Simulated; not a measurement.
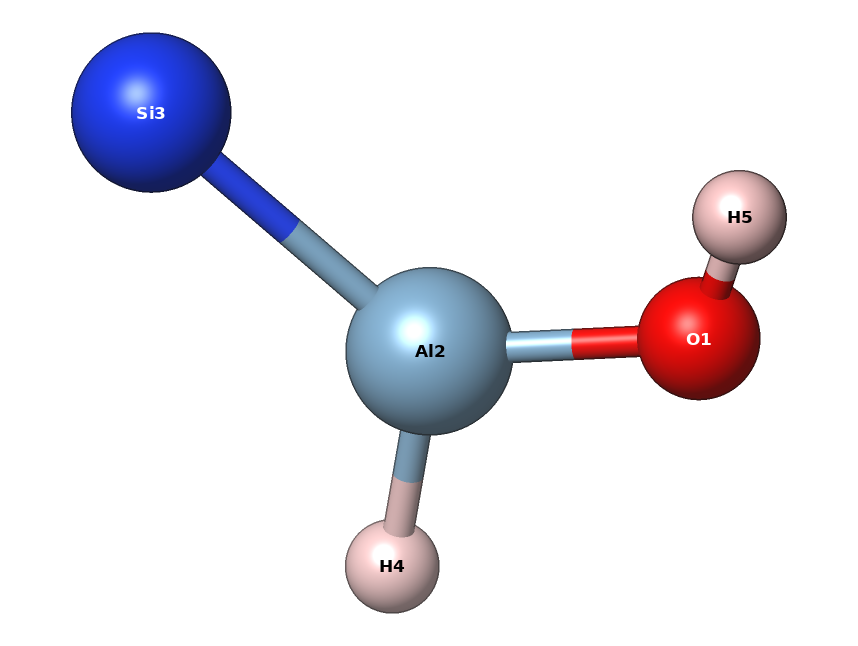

Numbered structure. Charge −1, singlet. The computed structure is the end point of a PBE0-D4/def2-TZVPD optimisation. No frequency run is at hand to confirm it as a minimum.

Describe the coordination of atom 2.

Answer. Al2 has 3 neighbours (O1 at 1.76, Si3 at 2.38, H4 at 1.63 Å); the arrangement is trigonal planar.

Describe the coordination of atom 1.

Answer. O1 has 2 neighbours (Al2 at 1.76, H5 at 0.96 Å); the arrangement is bent.

The PBE0-D4/def2-TZVPD run behind this (5 atoms in its input) took 49 s (wall time) on 2 threads of Arm Neoverse V2. The host was shared, so the time is rough. The program was a development build.
